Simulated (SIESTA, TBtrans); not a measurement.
# 19 atomic layers of Si(001) between CoSi2(001) leads (relaxed at zero bias, lead layers held): electron transport, part 2 of 3

Aim: how much does the transmission of 19 atomic layers of Si(001) between CoSi2(001) leads (relaxed at zero bias, lead layers held) hang on the level of theory, and what does each level cost? The current runs along the third cell vector; the first and last atoms are layers of the leads.

SIESTA 5.4.2 and TBtrans 5.4.2; PBE, numerical atomic orbitals (DZP), PseudoDojo norm-conserving files converted to PSML; other levels are named step by step (the session's first sound run).

So far. Step 2 (Relaxation with the leads held): The path lists 10 of the run's 14 geometries, picked evenly, with step numbers rebuilt afterwards that can be off by one. From the first geometry to the last the energy changes by -0.490 eV. Step 3 (Bulk run of the lead): SIESTA lists orbital radii in bohr. The longest on the lead's atoms, 6.84 bohr, is 3.62 Å, so two such orbitals overlap up to 7.24 Å; the nearest atoms of layers two apart are 12.30 Å apart.

**4. The junction at zero bias, case PBE, DZP, periodic**

This step: PBE, numerical atomic orbitals (DZP), PseudoDojo norm-conserving files converted to PSML; periodic run of the junction (SIESTA 5.4.2).

System of this step: 19 atomic layers of Si(001) between CoSi2(001) leads as built, then relaxed. The cell holds 57 atoms: 12 Co and 45 Si. Its edges and angles: a = 3.818 Å, b = 3.818 Å, c = 60.199 Å, α = 90.0°, β = 90.0°, γ = 90.0°. Regions: left electrode layer, 12 atoms (4 Co and 8 Si); scattering region, 33 atoms (4 Co and 29 Si); right electrode layer, 12 atoms (4 Co and 8 Si). The structure's axis is c.

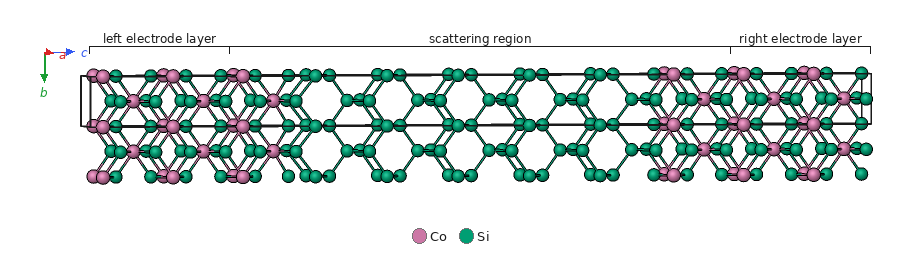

The cell of this step (cobalt pink, silicon teal). 1×2×1 cells are drawn. Some periodic images of atoms are drawn too.

The junction runs as a periodic cell, and its Hamiltonian is saved for the transmission.

DEV.fdf reads:

```
SystemLabel DEV
NumberOfAtoms 57
NumberOfSpecies 2
%block ChemicalSpeciesLabel
  1 27 Co
  2 14 Si
%endblock ChemicalSpeciesLabel
LatticeConstant 1.0 Ang
%block LatticeVectors
  3.818377 0.000000 0.000000
  0.000000 3.818377 0.000000
  0.000000 0.000000 60.198500
%endblock LatticeVectors
AtomicCoordinatesFormat Ang
%block AtomicCoordinatesAndAtomicSpecies
  0.000000 0.000000 0.675000 1
  1.909188 0.000000 2.025000 2
  0.000000 1.909188 2.025000 2
  1.909188 1.909188 3.375000 1
  1.909188 0.000000 4.725000 2
  0.000000 1.909188 4.725000 2
  0.000000 0.000000 6.075000 1
  1.909188 0.000000 7.425000 2
  0.000000 1.909188 7.425000 2
  1.909188 1.909188 8.775000 1
  1.909188 0.000000 10.125000 2
  0.000000 1.909188 10.125000 2
  0.000043 0.000040 11.465716 1
  1.909208 0.000013 12.762806 2
  0.000010 1.909205 12.787479 2
  1.909204 1.909206 14.169964 1
  1.909204 0.000015 15.332361 2
  0.000013 1.909183 15.548463 2
  0.000004 -0.000019 17.059104 2
  1.909190 -0.000002 18.497196 2
  1.909189 1.909188 19.861544 2
  0.000001 1.909188 21.215971 2
  -0.000002 -0.000000 22.576606 2
  1.909186 0.000000 23.938925 2
  1.909186 1.909189 25.305909 2
  -0.000003 1.909194 26.678653 2
  -0.000004 0.000001 28.053801 2
  1.909181 0.000002 29.431477 2
  1.909185 1.909191 30.809341 2
  -0.000002 1.909190 32.185273 2
  -0.000001 0.000001 33.559537 2
  1.909189 0.000001 34.928525 2
  1.909188 1.909190 36.291746 2
  -0.000000 1.909188 37.650867 2
  0.000000 -0.000000 39.003804 2
  1.909189 0.000006 40.366170 2
  1.909192 1.909194 41.803018 2
  1.909198 0.000006 43.516015 2
  0.000006 1.909192 43.302862 2
  0.000013 0.000003 44.674813 1
  1.909203 0.000017 46.083587 2
  0.000018 1.909194 46.057112 2
  1.909198 1.909201 47.385152 1
  1.909196 0.000018 48.744287 2
  0.000013 1.909178 48.735397 2
  0.000000 0.000000 50.073500 1
  1.909188 0.000000 51.423500 2
  0.000000 1.909188 51.423500 2
  1.909188 1.909188 52.773500 1
  1.909188 0.000000 54.123500 2
  0.000000 1.909188 54.123500 2
  0.000000 0.000000 55.473500 1
  1.909188 0.000000 56.823500 2
  0.000000 1.909188 56.823500 2
  1.909188 1.909188 58.173500 1
  1.909188 0.000000 59.523500 2
  0.000000 1.909188 59.523500 2
%endblock AtomicCoordinatesAndAtomicSpecies
XC.Functional GGA
XC.Authors PBE
PAO.BasisSize DZP
PAO.EnergyShift 0.01 Ry
PAO.SplitNorm 0.15
Mesh.Cutoff 300 Ry
ElectronicTemperature 300 K
Spin non-polarized
MaxSCFIterations 200
SCF.MustConverge true
SCF.DM.Tolerance 0.0001
SCF.H.Tolerance 0.001 eV
SCF.Mixer.Method Pulay
SCF.Mixer.Weight 0.05
SCF.Mixer.History 10
WriteMullikenPop 1
%block kgrid.MonkhorstPack
  6 0 0 0.0
  0 6 0 0.0
  0 0 2 0.0
%endblock kgrid.MonkhorstPack
%block TS.Elecs
  Left
  Right
%endblock TS.Elecs
%block TS.Elec.Left
  HS ELEC.TSHS
  DM-init bulk
  chemical-potential Left
  semi-inf-direction -A3
  electrode-position 1
  bulk true
  Eta 0.0001 eV
  Out-of-core false
  tbt.Out-of-core false
%endblock TS.Elec.Left
%block TS.Elec.Right
  HS ELEC.TSHS
  DM-init bulk
  chemical-potential Right
  semi-inf-direction +A3
  electrode-position end -1
  bulk true
  Eta 0.0001 eV
  Out-of-core false
  tbt.Out-of-core false
%endblock TS.Elec.Right
%block TS.ChemPots
  Left
  Right
%endblock TS.ChemPots
%block TS.ChemPot.Left
  mu V/2
  contour.eq
    begin
      C-Left
      T-Left
    end
%endblock TS.ChemPot.Left
%block TS.Contour.C-Left
  part circle
  from -120.0 eV + V/2 to -10 kT + V/2
  points 40
  method g-legendre
%endblock TS.Contour.C-Left
%block TS.Contour.T-Left
  part tail
  from prev to inf
  points 10
  method g-fermi
%endblock TS.Contour.T-Left
%block TS.ChemPot.Right
  mu -V/2
  contour.eq
    begin
      C-Right
      T-Right
    end
%endblock TS.ChemPot.Right
%block TS.Contour.C-Right
  part circle
  from -120.0 eV - V/2 to -10 kT - V/2
  points 40
  method g-legendre
%endblock TS.Contour.C-Right
%block TS.Contour.T-Right
  part tail
  from prev to inf
  points 10
  method g-fermi
%endblock TS.Contour.T-Right
TS.Elecs.Neglect.Principal true
TS.Contours.Eq.Pole 2.5 eV
%block TS.Contours.nEq
  neq
%endblock TS.Contours.nEq
%block TS.Contour.nEq.neq
  part line
  from -|V|/2 - 5 kT to |V|/2 + 5 kT
  delta 0.02 eV
  method mid-rule
%endblock TS.Contour.nEq.neq
SaveElectrostaticPotential true
DM.UseSaveDM true
SolutionMethod diagon
TS.HS.Save true
```

Started as:

```console
$ OMP_NUM_THREADS=1 mpirun -n 4 siesta DEV.fdf > periodic.scf0.out
```

Log:

```text
[set-up: chosen lines alone; mixer, timer, moment and ruler lines and repeats of a warning are left out throughout]
                           *  WELCOME TO SIESTA  *
reinit: Reading from file DEV.fdf
reinit: System Label: DEV
Semicore shell(s) with  8 electrons included in the valence for Co
# WARNING: This information might be incomplete!
siesta: System type = bulk
initatomlists: Number of atoms, orbitals, and projectors:     57   813  1026
redata: Spin configuration                          = none
redata: Mesh Cutoff                                 =   300.0000 Ry
redata: Max. number of SCF Iter                     =      200
Total number of electrons:   384.000000
siesta: k-grid: Number of k-points = 46
Attempting to read DM from file... Failed...
InitMesh: MESH = 40 x 40 x 640 = 1024000
InitMesh: Mesh cutoff (required, used) =   300.000   303.294 Ry
[...]
iscf     Eharris(eV)        E_KS(eV)     FreeEng(eV)     dDmax    Ef(eV) dHmax(eV)
   scf:    1   -53943.072735   -54801.272754   -54801.347155  1.726290 -3.584114117.102863
   scf:    2    75679.112130   -12930.986923   -12931.048753  0.752305 -4.455694**********
   scf:    3   -54565.942089   -55071.122231   -55071.156993  0.876521 -4.117893 45.901379
   scf:    4   -55060.489042   -55093.922630   -55093.962125  0.120308 -4.141262 36.421191
   scf:    5   -55136.968395   -55126.534922   -55126.564005  0.042692 -4.302190 26.211697
   scf:    6   -55098.664839   -55124.080008   -55124.110557  0.035869 -4.335513 35.911839
   scf:    7   -55147.949436   -55144.292495   -55144.324310  0.055530 -4.456216  7.668079
   scf:    8   -55148.977362   -55148.108624   -55148.141049  0.029384 -4.521343  2.431666
   scf:    9   -55148.314614   -55148.241451   -55148.273895  0.010076 -4.518731  2.351520
   scf:   10   -55148.466364   -55148.367979   -55148.400372  0.009063 -4.514742  2.122573
   scf:   11   -55148.948276   -55148.674949   -55148.707495  0.028057 -4.492617  0.897076
   scf:   12   -55148.931276   -55148.807135   -55148.839870  0.016159 -4.480499  0.512444
   scf:   13   -55149.009840   -55148.913518   -55148.946431  0.014791 -4.472857  0.577210
   scf:   14   -55149.042499   -55148.980373   -55149.013491  0.013285 -4.464759  0.450438
   scf:   15   -55149.039985   -55149.010792   -55149.043945  0.007124 -4.462133  0.312519
   scf:   16   -55149.093298   -55149.053738   -55149.087100  0.014806 -4.455499  0.298882
   scf:   17   -55149.082808   -55149.069533   -55149.103035  0.011163 -4.451538  0.094748
   scf:   18   -55149.073455   -55149.071685   -55149.105257  0.004324 -4.449593  0.041855
   scf:   19   -55149.072105   -55149.071924   -55149.105517  0.000927 -4.448964  0.023338
   scf:   20   -55149.072306   -55149.072142   -55149.105721  0.000757 -4.448426  0.017585
   scf:   21   -55149.072219   -55149.072182   -55149.105751  0.000093 -4.448255  0.011121
   scf:   22   -55149.072296   -55149.072242   -55149.105797  0.000249 -4.447902  0.021492
   scf:   23   -55149.072342   -55149.072295   -55149.105832  0.000160 -4.447604  0.013206
   scf:   24   -55149.072340   -55149.072318   -55149.105846  0.000112 -4.447472  0.009317
   scf:   25   -55149.072382   -55149.072351   -55149.105865  0.000105 -4.447212  0.007105
   scf:   26   -55149.072404   -55149.072379   -55149.105881  0.000364 -4.446859  0.006090
   scf:   27   -55149.072417   -55149.072399   -55149.105888  0.000104 -4.446670  0.003240
   scf:   28   -55149.072411   -55149.072405   -55149.105890  0.000035 -4.446567  0.002613
   scf:   29   -55149.072418   -55149.072412   -55149.105892  0.000071 -4.446503  0.001093
   scf:   30   -55149.072416   -55149.072414   -55149.105892  0.000018 -4.446475  0.000986
SCF Convergence by DM+H criterion
max |DM_out - DM_in|         :     0.0000184094
max |H_out - H_in|      (eV) :     0.0009855286
SCF cycle converged after 30 iterations
[...]
siesta: E_KS(eV) =           -55149.0724
[...]
Max    0.399930    constrained
[...]
siesta: Final energy (eV):
siesta:  Band Struct. =   -9458.301411
siesta:       Kinetic =   24103.881143
siesta:       Hartree =  300611.889694
siesta:         Edftu =       0.000000
siesta:       Eso     =       0.000000
siesta:    Ext. field =       0.000000
siesta:         Exch. =  -10421.551829
siesta:         Corr. =    -668.293190
siesta:     Bulk bias =       0.000000
siesta:   Exch.-corr. =  -11089.845019
siesta:  Ion-electron = -625881.656508
siesta:       Ion-ion =  257106.658277
siesta:       Ekinion =       0.000000
siesta: D3 dispersion =       0.000000
siesta:         Total =  -55149.072414
siesta:         Fermi =      -4.446475
[...]
WARNING: BASIS_ENTHALPY and BASIS_HARRIS_ENTHALPY files are deprecated. They will be removed in future releases.
[...]
Job completed
Job completed
```

The job ended after 18 min (4 MPI ranks of Arm Neoverse V1, shared host; peak memory 1.6 GiB).

Numbers from this step:

| Item | Value |
| --- | --- |
| free energy | -55149.1059 eV |
| Fermi energy | -4.446 eV |
| orbitals | 813 |
| lead step | -0.01661 eV |

This run is periodic; the leads' self-energies come in only at the next step. Counted from each run's Fermi level, the end layer's on-site energies lie 0.017 eV from those of the bulk electrode, a small step on average. The largest force on an atom between the electrode layers is 0.40 eV/Å.

**5. Transmission at zero bias, case PBE, DZP, periodic**

This step: PBE, numerical atomic orbitals (DZP), PseudoDojo norm-conserving files converted to PSML; Hamiltonian of the periodic cell between leads' self-energies (TBtrans 5.4.2).

T(E) comes from the Green function of the saved Hamiltonian with both leads attached, energy by energy.

TBT.fdf reads:

```
TS.Voltage 0 eV
TBT.HS DEV.TSHS
%block TBT.k
  8 0 0 0.0
  0 8 0 0.0
  0 0 1 0.0
%endblock TBT.k
%block TBT.Contour.line
  from -1.02 eV to 1.02 eV
  delta 0.04 eV
  method mid-rule
%endblock TBT.Contour.line
TBT.T.Bulk true
TBT.DOS.Gf true
TBT.T.Eig 3
TBT.Elecs.Eta 0.0001 eV
%include DEV.fdf
```

Started as:

```console
$ OMP_NUM_THREADS=1 mpirun -n 4 tbtrans TBT.fdf > periodic.tbt0.out
```

Log:

```text
[set-up: chosen lines alone; mixer, timer, moment and ruler lines and repeats of a warning are left out throughout]
                           *  WELCOME TO TBtrans  *
reinit: Reading from file TBT.fdf
reinit: System Label: DEV
tbt: Number of transport k-points = 34
tbt: Electronic temperature (reference)             =  300.0000 K
tbt: No applied bias
tbt:           >> Electrodes <<
tbt: >> Left
tbt:   Chemical shift                               =    0.000000 eV
tbt:   Electronic temperature                       =  300.000000 K
tbt:   Electrode self-energy imaginary Eta          =  0.1000E-03 eV
tbt: >> Right
tbt:   Chemical shift                               =    0.000000 eV
tbt:   Electronic temperature                       =  300.000000 K
tbt:   Electrode self-energy imaginary Eta          =  0.1000E-03 eV
ts:              >> TBtrans contour <<
 Left principal cell is perfect!
 Right principal cell is perfect!
Region (33): [A]-device
  [ 13 -- 45 ]
  [ 1 -- 12 ]
  [ 13 -- 19 ]
  [ 46 -- 57 ]
  [ 38 -- 45 ]
Region (5): [TRI] device region
tbt: [memory] sum of electrode and sparse: 30.974 MB
tbt: Estimated file size of DEV.TBT.nc: 5.427 MB
[...]
Currents (ensure entire Fermi function window):
Left -> Right, V [V] / I [A]:  0.00000     V /  0.00000     A
Left -> Right, V [V] / P [W]:  0.00000     V /  0.00000     W
```

The job ended after 3.4 min (4 MPI ranks; peak memory 0.32 GiB).

This step gave:

| Quantity | Value |
| --- | --- |
| transmission at the Fermi level | 5.41e-4 |
| open channels of the lead | 1.296 |
| conductance | 4.77e-4 G₀ |
| conductance per area | 2.53e11 S/m² |

One spin. Table of transmission by energy, zero at the Fermi level:

```tsv
energy (eV)	transmission
-1.000	0.256
-0.960	0.269
-0.880	0.239
-0.760	0.124
-0.640	0.0877
-0.520	0.0891
-0.400	0.0182
-0.280	0.00258
-0.160	7.7e-4
-0.040	4.1e-4
0.000	5.4e-4
0.040	4.2e-4
0.160	7.5e-4
0.280	6.0e-4
0.400	2.9e-4
0.520	5.3e-4
0.640	0.00904
0.760	0.00185
0.880	3.1e-4
1.000	0.00475
```

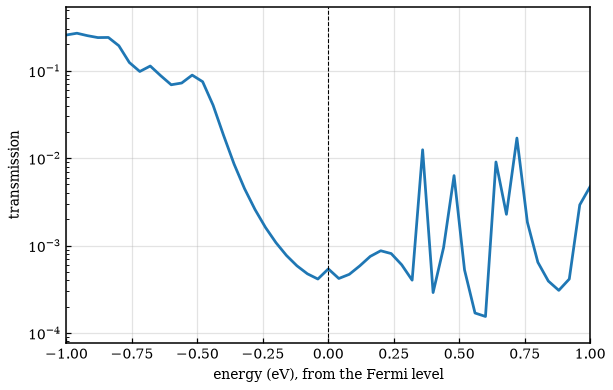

Transmission against energy.

At the mean Fermi level; k in fractions of b1, b2. Transmission by k:

```tsv
k1	k2	weight	t
-0.375	0	0.03125	0.004599
-0.25	0	0.03125	4.77e-4
-0.125	0	0.03125	0.001823
0	0	0.01562	0.006447
0.5	0	0.01562	2.80e-13
-0.375	0.125	0.03125	2.06e-6
-0.25	0.125	0.03125	6.87e-5
-0.125	0.125	0.03125	9.32e-4
0	0.125	0.03125	0.001862
0.125	0.125	0.03125	9.32e-4
0.25	0.125	0.03125	6.87e-5
0.375	0.125	0.03125	2.06e-6
0.5	0.125	0.03125	1.39e-11
-0.375	0.25	0.03125	2.33e-11
-0.25	0.25	0.03125	0.001264
-0.125	0.25	0.03125	6.73e-5
0	0.25	0.03125	5.54e-4
0.125	0.25	0.03125	6.73e-5
0.25	0.25	0.03125	0.001264
0.375	0.25	0.03125	2.33e-11
0.5	0.25	0.03125	6.80e-15
-0.375	0.375	0.03125	8.60e-16
-0.25	0.375	0.03125	2.19e-12
-0.125	0.375	0.03125	2.27e-6
0	0.375	0.03125	1.02e-4
0.125	0.375	0.03125	2.27e-6
0.25	0.375	0.03125	2.19e-12
0.375	0.375	0.03125	8.60e-16
0.5	0.375	0.03125	2.04e-16
-0.375	0.5	0.03125	2.46e-16
-0.25	0.5	0.03125	8.03e-15
-0.125	0.5	0.03125	4.80e-13
0	0.5	0.01562	2.15e-13
0.5	0.5	0.01562	1.70e-16
```

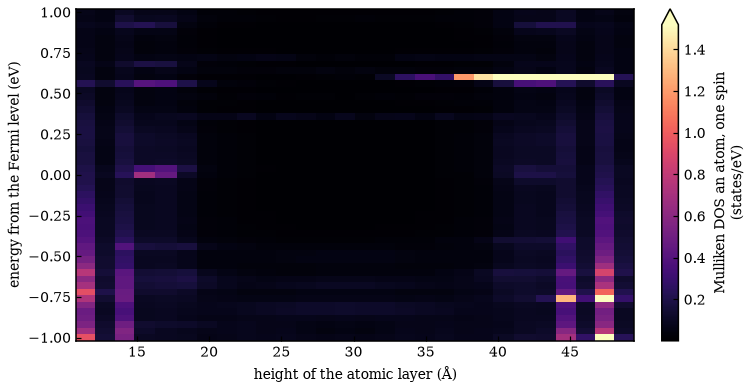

Mulliken DOS an atom, one spin over height of the atomic layer and energy from the Fermi level.

One spin. The open channels of the lead by energy, zero at the Fermi level:

```tsv
energy (eV)	open channels of the lead
-1.000	1.95
-0.800	1.89
-0.600	2.42
-0.400	2.17
-0.200	1.86
0.000	1.30
0.200	1.30
0.400	1.30
0.600	0.796
0.800	0.750
1.000	0.687
```

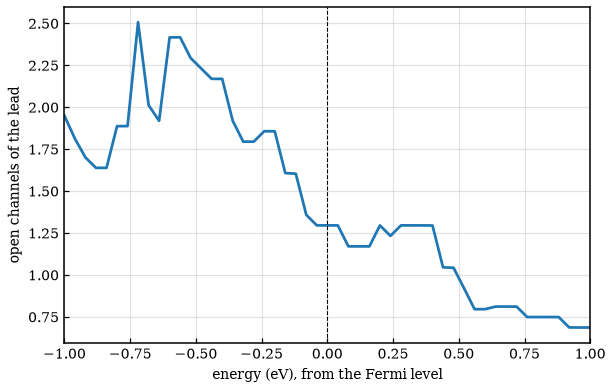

Open channels of the lead, plotted against energy.

One spin; device region. The density of states, device by energy, zero at the Fermi level; read off at these points:

```tsv
energy (eV)	density of states, device (states/eV)
-1.000	7.60
-0.880	4.19
-0.760	7.62
-0.640	5.05
-0.520	3.88
-0.400	3.58
-0.280	2.59
-0.160	2.19
-0.040	2.10
0.000	4.14
0.040	3.33
0.160	2.01
0.280	1.99
0.400	1.40
0.520	1.13
0.600	23.5
0.640	1.61
0.760	0.966
0.880	1.19
1.000	1.37
```

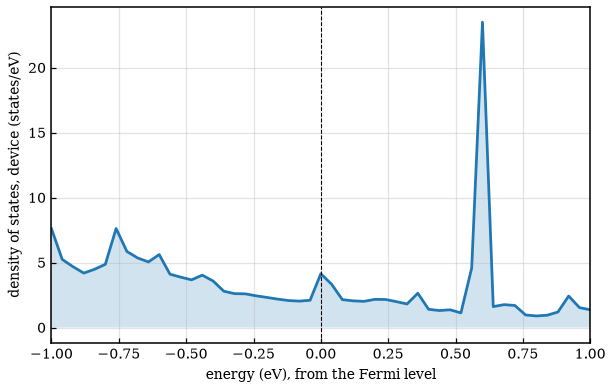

Density of states, device, plotted against energy.

Table of eigenchannel transmission by energy, zero at the Fermi level:

```tsv
energy (eV)	channel 1	channel 2	channel 3
-1.000	0.174	0.0723	0.0105
-0.920	0.165	0.0776	0.00975
-0.800	0.107	0.0691	0.0170
-0.720	0.0725	0.0167	0.00887
-0.600	0.0516	0.00987	0.00765
-0.520	0.0715	0.0128	0.00481
-0.400	0.0120	0.00535	9.0e-4
-0.320	0.00279	0.00130	3.9e-4
-0.200	6.2e-4	3.1e-4	1.5e-4
-0.120	3.4e-4	1.7e-4	8.2e-5
0.000	4.2e-4	8.1e-5	3.8e-5
0.120	5.2e-4	4.8e-5	2.0e-5
0.200	8.2e-4	3.5e-5	1.3e-5
0.320	3.6e-4	3.1e-5	1.4e-5
0.400	2.5e-4	2.5e-5	1.1e-5
0.480	0.00629	2.0e-5	8.7e-6
0.600	1.3e-4	1.7e-5	6.2e-6
0.720	0.0169	2.1e-5	5.1e-6
0.800	6.2e-4	1.7e-5	4.5e-6
0.880	2.8e-4	2.3e-5	4.4e-6
1.000	0.00473	9.4e-6	3.8e-6
```

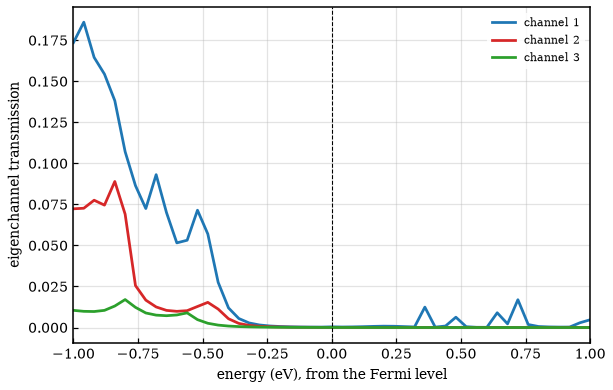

Eigenchannel transmission against energy.

The conductance is 4.8e-4 G0. That is a thermal mean; T at the Fermi level itself gives 5.4e-4 G0, and T(E) is not smooth near it. The largest eigenchannels at the Fermi level pass 4.2e-4, 8.1e-5 and 3.8e-5 (means over the transverse mesh). By hand: With G0 = 2e²/h = 77.48 µS, G = 4.8e-4 × 77.48 µS = 0.0370 µS, a resistance of 27.1 MΩ a cell. Per area that is a resistance of 3.95 Ω µm². The largest transmission lies at normal incidence, 0.0064.

(Part 2 of 3 ends here.)

[Logs are printed without paths, hosts, clocks, repeated set-up lines and the standing remarks that a program may print on its own settings, such as how far it seeks lower states.]

[Hosts, paths, dates, database ids (printed as entryN), source tags and the programs' standing remarks are cut or masked in the printed files.]

[The hand estimate by Mott's formula is printed only where it lies within 25 % of the full integral.]
